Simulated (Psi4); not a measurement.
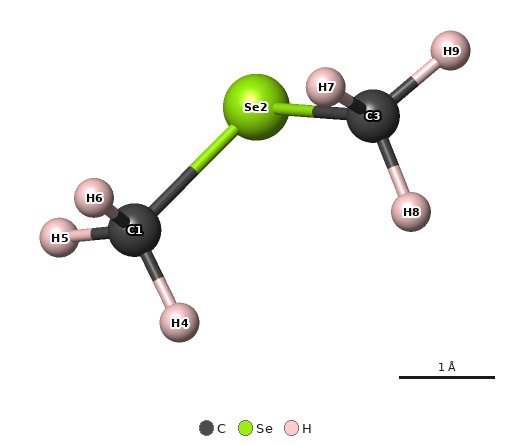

*The input geometry (ball-and-stick view, seen at a tilt; atoms are numbered from 1 in the order of the input).*

Bond lengths as drawn: C–H 1.09 Å and C–Se 1.94 Å.

## Single-point calculation of C$_{2}$H$_{6}$Se

- system: C$_{2}$H$_{6}$Se, SMILES C[Se]C
- method: PBE0/def2-TZVPP, RKS (Psi4 1.11)

The geometry comes from this level: PBE0-D4/def2-TZVP.

**Input file (calc.in)**
```
memory 1.6 GB

molecule {
  0 1
  C     -0.594400     0.668400    -1.138000
  Se     1.137100     0.569700    -0.268200
  C      0.625700    -0.672800     1.131400
  H     -0.892600    -0.313800    -1.503200
  H     -0.489400     1.349300    -1.982000
  H     -1.343000     1.060700    -0.450400
  H     -0.158200    -0.242200     1.753800
  H      0.291600    -1.615500     0.699100
  H      1.511500    -0.850200     1.740300
  symmetry c1
}

set basis def2-TZVPP
set scf_type df
set guess sap

E = energy('pbe0')
print_variables()
```

Machine: 1 thread of AMD EPYC (Zen 3), 64 GiB of memory available, shared host.

Launched with:
```bash
psi4 -n 1 calc.in calc.out
```

**Output**
```
Psi4 1.11 release

   => Loading Basis Set <=

    Name: DEF2-TZVPP
    Role: ORBITAL
    Keyword: BASIS

         ---------------------------------------------------------
                                   SCF
                              RKS Reference
                        1 Threads,   1525 MiB Core
         ---------------------------------------------------------

  ==> Geometry <==

    Molecular point group: c1
    Full point group: C1

    Geometry (in Angstrom), charge = 0, multiplicity = 1:

       Center              X                  Y                   Z               Mass
    ------------   -----------------  -----------------  -----------------  -----------------
         C           -1.414309770827     0.260454024086    -0.944724951175    12.000000000000
         SE           0.317190229173     0.161754024086    -0.074924951175    79.916521800000
         C           -0.194209770827    -1.080745975914     1.324675048825    12.000000000000
         H           -1.712509770827    -0.721745975914    -1.309924951175     1.007825032230
         H           -1.309309770827     0.941354024086    -1.788724951175     1.007825032230
         H           -2.162909770827     0.652754024086    -0.257124951175     1.007825032230
         H           -0.978109770827    -0.650145975914     1.947075048825     1.007825032230
         H           -0.528309770827    -2.023445975914     0.892375048825     1.007825032230
         H            0.691590229173    -1.258145975914     1.933575048825     1.007825032230

  Running in c1 symmetry.

  Rotational constants: A =      0.38237  B =      0.22997  C =      0.15195 [cm^-1]
  Rotational constants: A =  11463.15322  B =   6894.26269  C =   4555.41437 [MHz]
  Nuclear repulsion =  187.068899557279138

  Charge       = 0
  Multiplicity = 1
  Electrons    = 52
  Nalpha       = 26
  Nbeta        = 26

  ==> Algorithm <==

  SCF Algorithm Type is DF.
  DIIS enabled.
  MOM disabled.
  Fractional occupation disabled.
  Guess Type is SAP.
  Energy threshold   = 1.00e-06
  Density threshold  = 1.00e-06
  Integral threshold = 1.00e-12

  ==> Primary Basis <==

  Basis Set: DEF2-TZVPP
    Blend: DEF2-TZVPP
    Number of shells: 74
    Number of basis functions: 194
    Number of Cartesian functions: 217
    Spherical Harmonics?: true
    Max angular momentum: 3

  ==> DFT Potential <==

   => LibXC <=

    Version 7.1.2

   => Composite Functional: PBE0 <=

    PBE0 Hyb-GGA Exchange-Correlation Functional

    Deriv               =              1
    GGA                 =           TRUE
    Meta                =          FALSE

    Exchange Hybrid     =           TRUE
    MP2 Hybrid          =          FALSE

   => Exchange Functionals <=

    0.7500   Perdew, Burke & Ernzerhof

   => Exact (HF) Exchange <=

    0.2500               HF

   => Correlation Functionals <=

    1.0000   Perdew, Burke & Ernzerhof

   => LibXC Density Thresholds  <==

    XC_HYB_GGA_XC_PBEH:  1.00E-15

   => Molecular Quadrature <=

    Radial Scheme          =       TREUTLER
    Pruning Scheme         =           NONE
    Nuclear Scheme         =       TREUTLER

    Blocking Scheme        =         OCTREE
    BS radius alpha        =              1
    Pruning alpha          =              1
    Radial Points          =             75
    Spherical Points       =            302
    Total Points           =         194169
    Total Blocks           =           1491
    Max Points             =            256
    Max Functions          =            192
    Weights Tolerance      =       1.00E-15

   => Loading Basis Set <=

    Name: (DEF2-TZVPP AUX)
    Role: JKFIT
    Keyword: DF_BASIS_SCF

  ==> Integral Setup <==

  DFHelper Memory: AOs need 0.155 GiB; user supplied 0.292 GiB.
  SCF_SUBTYPE=INCORE selected. In-core MEM_DF algorithm will be used.
  Using in-core AOs.

  ==> MemDFJK: Density-Fitted J/K Matrices <==

    J tasked:                   Yes
    K tasked:                   Yes
    wK tasked:                   No
    Memory [MiB]:               299
    Algorithm:                 Core
    Schwarz Cutoff:           1E-12
    Mask sparsity (%):       2.4338
    Fitting Condition:        1E-10

   => Auxiliary Basis Set <=

  Basis Set: (DEF2-TZVPP AUX)
    Blend: DEF2-UNIVERSAL-JKFIT
    Number of shells: 146
    Number of basis functions: 524
    Number of Cartesian functions: 669
    Spherical Harmonics?: true
    Max angular momentum: 5

  Cached 100.0% of DFT collocation blocks in 0.825 [GiB].

  Minimum eigenvalue in the overlap matrix is 4.3745037616E-04.
  Reciprocal condition number of the overlap matrix is 5.8146748548E-05.
    Using symmetric orthogonalization.

  ==> Pre-Iterations <==

  ==> SAP guess <==

   => Molecular Quadrature <=

    Radial Scheme          =       TREUTLER
    Pruning Scheme         =           NONE
    Nuclear Scheme         =       TREUTLER

    Blocking Scheme        =         OCTREE
    BS radius alpha        =              1
    Pruning alpha          =              1
    Radial Points          =             75
    Spherical Points       =            302
    Total Points           =         194169
    Total Blocks           =           1491
    Max Points             =            256
    Max Functions          =            192
    Weights Tolerance      =       1.00E-15

   -------------------------------------------------------
    Irrep   Nso     Nmo     Nalpha   Nbeta   Ndocc  Nsocc
   -------------------------------------------------------
     A        194     194      26      26      26       0
   -------------------------------------------------------
    Total     194     194      26      26      26       0
   -------------------------------------------------------

  ==> Iterations <==

                           Total Energy        Delta E     RMS |[F,P]|

   @DF-RKS iter   1: -2478.57963005204874   -2.47858e+03   1.12151e-02 DIIS/ADIIS
   @DF-RKS iter   2: -2476.69972145170232    1.87991e+00   1.27246e-02 DIIS/ADIIS
   @DF-RKS iter   3: -2480.98370089876198   -4.28398e+00   1.16107e-03 DIIS/ADIIS
   @DF-RKS iter   4: -2481.01302392157368   -2.93230e-02   5.38706e-04 DIIS/ADIIS
   @DF-RKS iter   5: -2481.01897373745851   -5.94982e-03   6.97964e-05 DIIS
   @DF-RKS iter   6: -2481.01904597007979   -7.22326e-05   3.17427e-05 DIIS
   @DF-RKS iter   7: -2481.01905409912479   -8.12904e-06   5.72094e-06 DIIS
   @DF-RKS iter   8: -2481.01905463600087   -5.36876e-07   1.23514e-06 DIIS
   @DF-RKS iter   9: -2481.01905466676271   -3.07618e-08   2.41788e-07 DIIS
  Energy and wave function converged.

  ==> Post-Iterations <==

   Electrons on quadrature grid:
      Ntotal   =   52.0000255933 ; deviation = 2.559e-05

    Orbital Energies [Eh]
    ---------------------

    Doubly Occupied:

       1A   -454.263213     2A    -58.208038     3A    -52.219349
       4A    -52.218228     5A    -52.215627     6A    -10.242145
       7A    -10.242134     8A     -7.876877     9A     -5.804486
      10A     -5.800658    11A     -5.792088    12A     -2.130118
      13A     -2.129786    14A     -2.122287    15A     -2.119151
      16A     -2.117724    17A     -0.792652    18A     -0.720835
      19A     -0.609384    20A     -0.448112    21A     -0.447074
      22A     -0.430918    23A     -0.422525    24A     -0.360630
      25A     -0.316779    26A     -0.220548

    Virtual:

      27A      0.017254    28A      0.045823    29A      0.057815
      30A      0.103358    31A      0.103541    32A      0.114130
      33A      0.136928    34A      0.139590    35A      0.172642
      36A      0.211467    37A      0.214180    38A      0.219681
      39A      0.231739    40A      0.234438    41A      0.271540
      42A      0.306022    43A      0.311821    44A      0.312472
      45A      0.341782    46A      0.366937    47A      0.383565
      48A      0.437561    49A      0.446735    50A      0.451708
      51A      0.463491    52A      0.469854    53A      0.475512
      54A      0.540925    55A      0.552762    56A      0.650200
      57A      0.677483    58A      0.709519    59A      0.710270
      60A      0.793356    61A      0.831016    62A      0.864863
      63A      0.865948    64A      0.891083    65A      0.903611
      66A      0.914366    67A      0.917452    68A      0.947144
      69A      0.956853    70A      0.976176    71A      1.013526
      72A      1.050769    73A      1.058058    74A      1.122333
      75A      1.133430    76A      1.145012    77A      1.199343
      78A      1.203469    79A      1.244893    80A      1.281236
      81A      1.353802    82A      1.378298    83A      1.397381
      84A      1.400011    85A      1.416996    86A      1.423255
      87A      1.434830    88A      1.435805    89A      1.466360
      90A      1.475992    91A      1.497942    92A      1.554776
      93A      1.557896    94A      1.567160    95A      1.571909
      96A      1.573196    97A      1.618582    98A      1.630914
      99A      1.632339   100A      1.678072   101A      1.799272
     102A      1.849930   103A      1.958046   104A      2.016458
     105A      2.024740   106A      2.136611   107A      2.389210
     108A      2.451024   109A      2.536585   110A      2.552326
     111A      2.568778   112A      2.574661   113A      2.621153
     114A      2.787778   115A      2.804231   116A      2.813655
     117A      2.863416   118A      2.887249   119A      2.894924
     120A      2.896715   121A      2.935797   122A      2.943369
     123A      2.949896   124A      2.967196   125A      2.992113
     126A      3.012316   127A      3.065045   128A      3.092107
     129A      3.104093   130A      3.174861   131A      3.295809
     132A      3.312815   133A      3.324158   134A      3.357400
     135A      3.389698   136A      3.428825   137A      3.459256
     138A      3.486694   139A      3.491744   140A      3.500113
     141A      3.549839   142A      3.604136   143A      3.609792
     144A      3.677902   145A      3.689521   146A      3.693702
     147A      3.697691   148A      3.797760   149A      3.820895
     150A      3.830707   151A      3.838380   152A      3.865396
     153A      3.868364   154A      3.906939   155A      3.988837
     156A      3.994575   157A      4.043939   158A      4.069824
     159A      4.072760   160A      4.103628   161A      4.112292
     162A      4.192534   163A      4.196324   164A      4.242224
     165A      4.262766   166A      4.335422   167A      4.463397
     168A      4.543088   169A      4.567870   170A      4.580870
     171A      4.587238   172A      4.588613   173A      4.673728
     174A      5.047495   175A      5.087030   176A      5.089248
     177A      5.090027   178A      5.117287   179A      5.165793
     180A      5.169447   181A      5.176997   182A      5.202767
     183A      5.242273   184A      5.293335   185A      5.304706
     186A      5.338677   187A      5.426487   188A      5.555090
     189A      5.591008   190A      5.601444   191A      5.604549
     192A      7.026297   193A     23.389225   194A     23.564787

    Final Occupation by Irrep:
              A
    DOCC [    26 ]
    NA   [    26 ]
    NB   [    26 ]

  @DF-RKS Final Energy: -2481.01905466676271

   => Energetics <=

    Nuclear Repulsion Energy =            187.0688995572791384
    One-Electron Energy =               -3822.8243364718618977
    Two-Electron Energy =                1230.1319630438872537
    DFT Exchange-Correlation Energy =     -75.3955807960668665
    Empirical Dispersion Energy =           0.0000000000000000
    VV10 Nonlocal Energy =                  0.0000000000000000
    Total Energy =                      -2481.0190546667622584

Computation Completed

Properties will be evaluated at   0.000000,   0.000000,   0.000000 [a0]

Properties computed using the SCF density matrix

 Multipole Moments:

 ------------------------------------------------------------------------------------
     Multipole            Electronic (a.u.)      Nuclear  (a.u.)        Total (a.u.)
 ------------------------------------------------------------------------------------

 L = 1.  Multiply by 2.5417464519 to convert [e a0] to [Debye]
 Dipole X            :          8.6662843           -9.1958005           -0.5295163
 Dipole Y            :          4.4193537           -4.6893379           -0.2699842
 Dipole Z            :         -2.0471720            2.1722450            0.1250730
 Magnitude           :                                                    0.6073897

 ------------------------------------------------------------------------------------

	total time  =         17 seconds =       0.28 minutes

  Variable Map:
  ----------------------------------------------------------------------------
  "CURRENT ENERGY"              =>   -2481.019054666763
  "CURRENT REFERENCE ENERGY"    =>   -2481.019054666763
  "DD SOLVATION ENERGY"         =>       0.000000000000
  "DFT FUNCTIONAL TOTAL ENERGY" =>   -2481.019054666762
  "DFT TOTAL ENERGY"            =>   -2481.019054666762
  "DFT VV10 ENERGY"             =>       0.000000000000
  "DFT XC ENERGY"               =>     -75.395580796067
  "GRID ELECTRONS ALPHA"        =>      26.000012796645
  "GRID ELECTRONS BETA"         =>      26.000012796645
  "GRID ELECTRONS TOTAL"        =>      52.000025593290
  "NUCLEAR REPULSION ENERGY"    =>     187.068899557279
  "ONE-ELECTRON ENERGY"         =>   -3822.824336471862
  "PCM POLARIZATION ENERGY"     =>       0.000000000000
  "PE ENERGY"                   =>       0.000000000000
  "SCF ITERATION ENERGY"        =>   -2481.019054666763
  "SCF ITERATIONS"              =>       9.000000000000
  "SCF TOTAL ENERGY"            =>   -2481.019054666763
  "TWO-ELECTRON ENERGY"         =>    1230.131963043887
  "XC GRID RADIAL POINTS"       =>      75.000000000000
  "XC GRID SPHERICAL POINTS"    =>     302.000000000000
  "XC GRID TOTAL POINTS"        =>  194169.000000000000

  Array Variable Map:
  ----------------------------------------------------------------------------
  "CURRENT DIPOLE"              =>      -0.529516269274 ... 0.125072991135 1 by 3
  "SCF DIPOLE"                  =>      -0.529516269274 ... 0.125072991135 1 by 3
  "SCF TOTAL ENERGIES"          =>   -2478.579630052049 ... -2481.019054666763 1 by 9

    Psi4 run time: 0:00:17.15
```

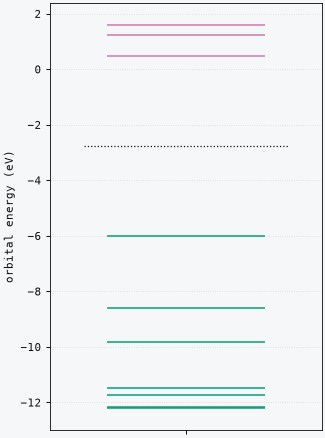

*Orbital energies near the frontier; the dotted line parts filled from empty levels, and levels within 0.02 eV of each other stand side by side.*

Highest filled −6.00 eV, lowest empty 0.47 eV, 6.47 eV apart.

**Key numbers**

- outcome: converged
- total energy: −2481.019055 hartree
- basis functions: 194
- HOMO: −6.00 eV
- LUMO: 0.47 eV
- dipole moment: 1.54 D
- wall time: 19 s
- peak memory: 1.2 GiB
